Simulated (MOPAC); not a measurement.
**Geometry relaxation, with input and output: C2HClF2 (part 1 of 2)**

- system: C2HClF2
- method: PM6-ORG, closed shell, dispersion built in (MOPAC 23.2.5)

The atoms were displaced at random from an optimised geometry.

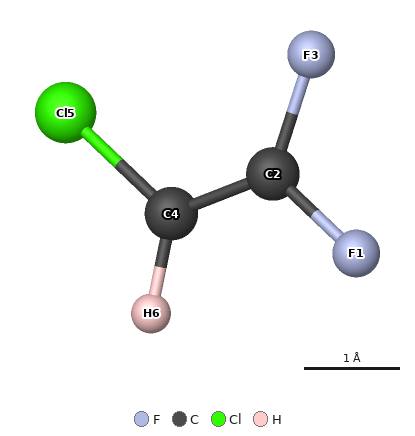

Figure 1. The input geometry (ball-and-stick view, seen at a tilt; atoms are numbered from 1 in the order of the input). Bond lengths as drawn: C–C 1.32 Å, C–Cl 1.71 Å, C–F 1.33 to 1.34 Å and C–H 1.07 Å.

Input (c2hclf2.mop)
```
CYCLES=300 EF DISP GNORM=0.05 GRADIENTS MULLIK PM6-ORG AUX(PRECISION=9) THREADS=1
C2HClF2 charge 0

F      0.909784 1    -0.812790 1     1.356736 1
C      0.274518 1    -0.559513 1     0.203623 1
F      0.199169 1    -1.666166 1    -0.528618 1
C     -0.224455 1     0.621994 1    -0.092149 1
Cl    -1.038472 1     0.944058 1    -1.555838 1
H     -0.104149 1     1.442179 1     0.592078 1
```

Machine: 1 thread of Arm Neoverse N1, 90 GiB of memory available, shared host.

Run as:
```bash
mopac c2hclf2.mop
```

The program's output
```
MOPAC v23.2.5
PM6-ORG CALCULATION RESULTS

 *  PM6-ORG    - The PM6-ORG Hamiltonian to be used
 *  EF         - USE EF ROUTINE FOR MINIMUM SEARCH
 *  THREADS=1  - MULTI-THREADING NOT USED
 *  CYCLES=    - DO A MAXIMUM OF 300 STEPS
 *  GNORM      - EXIT WHEN GRADIENT NORM DROPS BELOW 0.050
 *  AUX        - OUTPUT AUXILIARY INFORMATION
 *  GRADIENTS  - ALL GRADIENTS TO BE PRINTED
 *  DISP       - PRINT DISPERSION AND HYDROGEN BOND ENERGIES
 *  MULLIK     - THE MULLIKEN ANALYSIS TO BE PERFORMED
CYCLES=300 EF DISP GNORM=0.05 GRADIENTS MULLIK PM6-ORG AUX(PRECISION=9) THREADS=1
 C2HClF2 charge 0

   ATOM   CHEMICAL          X               Y               Z
  NUMBER   SYMBOL      (ANGSTROMS)     (ANGSTROMS)     (ANGSTROMS)

     1       F          0.90978400  *  -0.81279000  *   1.35673600  *
     2       C          0.27451800  *  -0.55951300  *   0.20362300  *
     3       F          0.19916900  *  -1.66616600  *  -0.52861800  *
     4       C         -0.22445500  *   0.62199400  *  -0.09214900  *
     5      Cl         -1.03847200  *   0.94405800  *  -1.55583800  *
     6       H         -0.10414900  *   1.44217900  *   0.59207800  *

          CARTESIAN COORDINATES

    NO.       ATOM           X           Y           Z

     1         F          0.9098     -0.8128      1.3567
     2         C          0.2745     -0.5595      0.2036
     3         F          0.1992     -1.6662     -0.5286
     4         C         -0.2245      0.6220     -0.0921
     5        Cl         -1.0385      0.9441     -1.5558
     6         H         -0.1041      1.4422      0.5921

           Empirical Formula: C2 H F2 Cl  =     6 atoms

      MOLECULAR POINT GROUP   :   Cs

      RHF CALCULATION, NO. OF DOUBLY OCCUPIED LEVELS = 15

          Geometry optimization using EF

          DIAGONAL MATRIX USED AS START HESSIAN
```

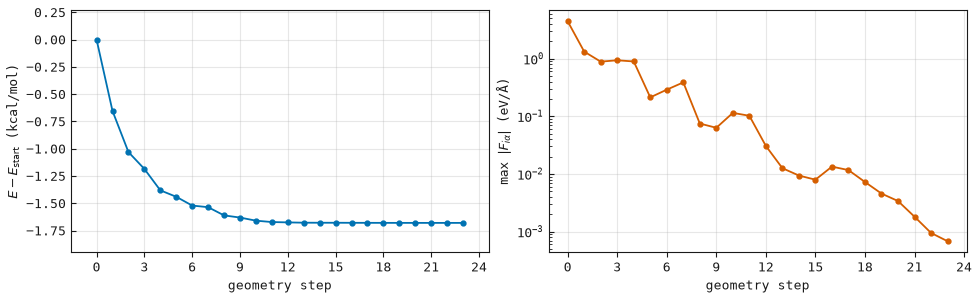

Figure 2. Progress of the relaxation, step by step (steps are counted from 0).

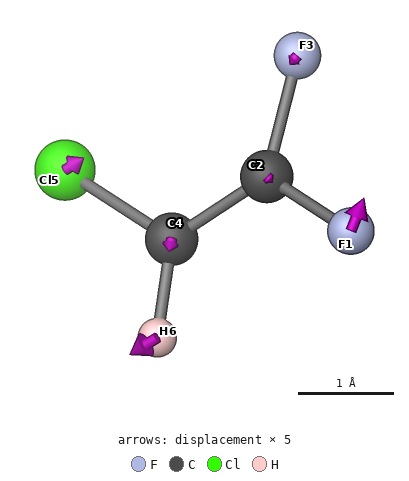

Figure 3. The starting structure with the displacements as pink arrows, magnified 5 times (ball-and-stick view, seen at a tilt). The two geometries are laid on each other by the best rigid fit. Over 23 geometry steps the energy falls by 1.68 kcal/mol. Largest force component: 4.5 eV/Å at the start, 0.00068 eV/Å at the end. The largest moves after the best rigid fit, 0.077 Å, are those of F1 and H6. By element the largest moves are F 0.077 Å, H 0.077 Å, Cl 0.053 Å, C 0.031 Å. Among the contacts that change: F1–C2 1.341 → 1.317 Å, C2–C4 1.316 → 1.332 Å, C2–F3 1.329 → 1.315 Å, C4–Cl5 1.706 → 1.695 Å. Among the angles that change: C2–C4–H6 120.0° → 124.2°, F1–C2–C4 122.9° → 125.8°, C2–C4–Cl5 122.9° → 120.0°. (Atoms are counted from 1 in the order of the input.)

```
 CYCLE:     1 TIME:   0.008 TIME LEFT:  2.00D  GRAD.:   152.568 HEAT: -84.46587
 CYCLE:     2 TIME:   0.008 TIME LEFT:  2.00D  GRAD.:    47.136 HEAT: -85.11959
 CYCLE:     3 TIME:   0.008 TIME LEFT:  2.00D  GRAD.:    34.369 HEAT: -85.49610
 CYCLE:     4 TIME:   0.000 TIME LEFT:  2.00D  GRAD.:    32.964 HEAT: -85.65050
 CYCLE:     5 TIME:   0.008 TIME LEFT:  2.00D  GRAD.:    27.619 HEAT: -85.84658
 CYCLE:     6 TIME:   0.000 TIME LEFT:  2.00D  GRAD.:    12.284 HEAT: -85.90566
 CYCLE:     7 TIME:   0.000 TIME LEFT:  2.00D  GRAD.:    10.122 HEAT: -85.98603
 CYCLE:     8 TIME:   0.008 TIME LEFT:  2.00D  GRAD.:    15.028 HEAT: -86.00090
 CYCLE:     9 TIME:   0.000 TIME LEFT:  2.00D  GRAD.:     3.579 HEAT: -86.07621
 CYCLE:    10 TIME:   0.000 TIME LEFT:  2.00D  GRAD.:     2.693 HEAT: -86.09596
 CYCLE:    11 TIME:   0.008 TIME LEFT:  2.00D  GRAD.:     4.398 HEAT: -86.12445
 CYCLE:    12 TIME:   0.000 TIME LEFT:  2.00D  GRAD.:     3.640 HEAT: -86.13706
 CYCLE:    13 TIME:   0.000 TIME LEFT:  2.00D  GRAD.:     1.378 HEAT: -86.14025
 CYCLE:    14 TIME:   0.008 TIME LEFT:  2.00D  GRAD.:     0.626 HEAT: -86.14304
 CYCLE:    15 TIME:   0.000 TIME LEFT:  2.00D  GRAD.:     0.376 HEAT: -86.14350
 CYCLE:    16 TIME:   0.000 TIME LEFT:  2.00D  GRAD.:     0.351 HEAT: -86.14365
 CYCLE:    17 TIME:   0.000 TIME LEFT:  2.00D  GRAD.:     0.604 HEAT: -86.14406
 CYCLE:    18 TIME:   0.008 TIME LEFT:  2.00D  GRAD.:     0.542 HEAT: -86.14436
 CYCLE:    19 TIME:   0.000 TIME LEFT:  2.00D  GRAD.:     0.268 HEAT: -86.14463
 CYCLE:    20 TIME:   0.000 TIME LEFT:  2.00D  GRAD.:     0.211 HEAT: -86.14473
 CYCLE:    21 TIME:   0.008 TIME LEFT:  2.00D  GRAD.:     0.156 HEAT: -86.14485
 CYCLE:    22 TIME:   0.000 TIME LEFT:  2.00D  GRAD.:     0.093 HEAT: -86.14487
 CYCLE:    23 TIME:   0.000 TIME LEFT:  2.00D  GRAD.:     0.051 HEAT: -86.14487
 CYCLE:    24 TIME:   0.008 TIME LEFT:  2.00D  GRAD.:     0.034 HEAT: -86.14489

     GRADIENT =  0.03414 IS LESS THAN CUTOFF =  0.05000

 -------------------------------------------------------------------------------
 CYCLES=300 EF DISP GNORM=0.05 GRADIENTS MULLIK PM6-ORG AUX(PRECISION=9) THREADS=1
 C2HClF2 charge 0

     GEOMETRY OPTIMISED USING EIGENVECTOR FOLLOWING (EF).
     SCF FIELD WAS ACHIEVED

                              PM6-ORG CALCULATION

          FINAL HEAT OF FORMATION =        -86.14489 KCAL/MOL =    -360.43020 KJ/MOL

          TOTAL ENERGY            =     -33571.08722 KCAL/MOL = ELECTRONIC ENERGY + CORE-CORE REPULSION
          ENERGY OF ATOMS         =      33491.49797 KCAL/MOL
                              SUM =        -79.58925 KCAL/MOL
          DISPERSION ENERGY       =         -6.55564 KCAL/MOL
                              SUM =        -86.14489 KCAL/MOL = FINAL HEAT OF FORMATION

          TOTAL ENERGY            =      -1455.78013 EV
          ELECTRONIC ENERGY       =      -3500.57161 EV
          CORE-CORE REPULSION     =       2044.79148 EV
          COSMO AREA              =        106.67 SQUARE ANGSTROMS
          COSMO VOLUME            =         90.96 CUBIC ANGSTROMS

          GRADIENT NORM           =          0.03414          =       0.01394 PER ATOM
          IONIZATION POTENTIAL    =         10.333436 EV
          HOMO LUMO ENERGIES (EV) =        -10.333 -0.088
          NO. OF FILLED LEVELS    =         15
          MOLECULAR WEIGHT        =         98.4797         POINT GROUP:  Cs

          MOLECULAR DIMENSIONS (Angstroms)

            Atom       Atom       Distance
           Cl     5    F     1     3.89061
            H     6    F     3     3.25738
            C     4    F     1     0.00031

          SCF CALCULATIONS        =         29

          WALL-CLOCK TIME         =      0.086 SECONDS
          COMPUTATION TIME        =      0.085 SECONDS

       FINAL  POINT  AND  DERIVATIVES

   PARAMETER     ATOM    TYPE            VALUE        GRADIENT
      1          1  F    CARTESIAN X     0.908783      0.006821  KCAL/ANGSTROM
      2          1  F    CARTESIAN Y    -0.861192     -0.012421  KCAL/ANGSTROM
      3          1  F    CARTESIAN Z     1.325766     -0.008068  KCAL/ANGSTROM
      4          2  C    CARTESIAN X     0.266148     -0.002295  KCAL/ANGSTROM
      5          2  C    CARTESIAN Y    -0.543383     -0.000500  KCAL/ANGSTROM
      6          2  C    CARTESIAN Z     0.221144      0.001689  KCAL/ANGSTROM
      7          3  F    CARTESIAN X     0.195523     -0.012389  KCAL/ANGSTROM
      8          3  F    CARTESIAN Y    -1.626285     -0.000967  KCAL/ANGSTROM
      9          3  F    CARTESIAN Z    -0.522051     -0.004857  KCAL/ANGSTROM
     10          4  C    CARTESIAN X    -0.220737     -0.012905  KCAL/ANGSTROM
     11          4  C    CARTESIAN Y     0.659891     -0.003601  KCAL/ANGSTROM
     12          4  C    CARTESIAN Z    -0.079579      0.006362  KCAL/ANGSTROM
     13          5 Cl    CARTESIAN X    -1.026338      0.010169  KCAL/ANGSTROM
     14          5 Cl    CARTESIAN Y     0.904389      0.015690  KCAL/ANGSTROM
     15          5 Cl    CARTESIAN Z    -1.550844      0.005281  KCAL/ANGSTROM
     16          6  H    CARTESIAN X    -0.139880      0.010598  KCAL/ANGSTROM
     17          6  H    CARTESIAN Y     1.527940      0.001799  KCAL/ANGSTROM
     18          6  H    CARTESIAN Z     0.564534     -0.000407  KCAL/ANGSTROM

   ATOM   CHEMICAL          X               Y               Z
  NUMBER   SYMBOL      (ANGSTROMS)     (ANGSTROMS)     (ANGSTROMS)

     1       F          0.90878341  *  -0.86119196  *   1.32576554  *
     2       C          0.26614779  *  -0.54338278  *   0.22114389  *
     3       F          0.19552290  *  -1.62628527  *  -0.52205103  *
     4       C         -0.22073745  *   0.65989107  *  -0.07957889  *
     5      Cl         -1.02633780  *   0.90438888  *  -1.55084412  *
     6       H         -0.13987983  *   1.52794028  *   0.56453365  *

                             CARTESIAN COORDINATES

   1    F        0.908783407    -0.861191965     1.325765539
   2    C        0.266147793    -0.543382781     0.221143887
   3    F        0.195522901    -1.626285271    -0.522051027
   4    C       -0.220737449     0.659891073    -0.079578891
   5   Cl       -1.026337801     0.904388884    -1.550844121
   6    H       -0.139879835     1.527940284     0.564533646

           Empirical Formula: C2 H F2 Cl  =     6 atoms

      MOLECULAR POINT GROUP   :   Cs

                  EIGENVALUES
 -42.27773 -42.21280 -26.03999 -22.05048 -19.95275 -19.05250 -17.84819 -16.77993
 -15.85115 -15.33822 -15.31133 -13.98036 -13.18146 -11.47268 -10.33344  -0.08756
   0.04747   0.68684   1.86599   3.42614   5.03165  84.66126  84.71813  84.72646
  85.11748  85.12162

              NET ATOMIC CHARGES AND DIPOLE CONTRIBUTIONS

  ATOM NO.   TYPE          CHARGE      No. of ELECS.   s-Pop       p-Pop       d-Pop
    1          F          -0.178258        7.1783     1.97669     5.20157
    2          C           0.436822        3.5632     1.03363     2.52955
    3          F          -0.174361        7.1744     1.97642     5.19795
    4          C          -0.182204        4.1822     1.03450     3.14771
    5         Cl          -0.036720        7.0367     1.96083     5.06731     0.00858
    6          H           0.134721        0.8653     0.86528
 DIPOLE           X         Y         Z       TOTAL
 POINT-CHG.    -0.100     1.211     0.475     1.304
 HYBRID         0.341    -0.490     0.407     0.722
 SUM            0.241     0.721     0.882     1.164

          ATOMIC ORBITAL ELECTRON POPULATIONS

     Atom    s        px        py        pz      x^2-y^2     xz        z^2       yz        xy
    1  F   1.97669   1.79262   1.92279   1.48615
    2  C   1.03363   0.91893   0.84884   0.76178
    3  F   1.97642   1.95303   1.49646   1.74845
    4  C   1.03450   1.10928   1.04340   0.99503
    5 Cl   1.96083   1.77004   1.96667   1.33060   0.00060   0.00263   0.00265   0.00192   0.00079
    6  H   0.86528

           MULLIKEN POPULATION ANALYSIS

        MULLIKEN POPULATIONS AND CHARGES

      NO.  ATOM   POPULATION      CHARGE
        1    F     7.194069     -0.194069
        2    C     3.564964      0.435036
        3    F     7.191484     -0.191484
        4    C     4.362785     -0.362785
        5   Cl     6.839679      0.160321
        6    H     0.847020      0.152980

          Chemical-Potential Equalization

          Energy                    =                  NaN   kcal/mol
          Pot(1)                    =                  NaN   eV
          Dipole correction(1)      =                  NaN   au

 *                    *
 * JOB ENDED NORMALLY *
 *                    *

 TOTAL JOB TIME:             0.09 SECONDS

 == MOPAC DONE ==
```
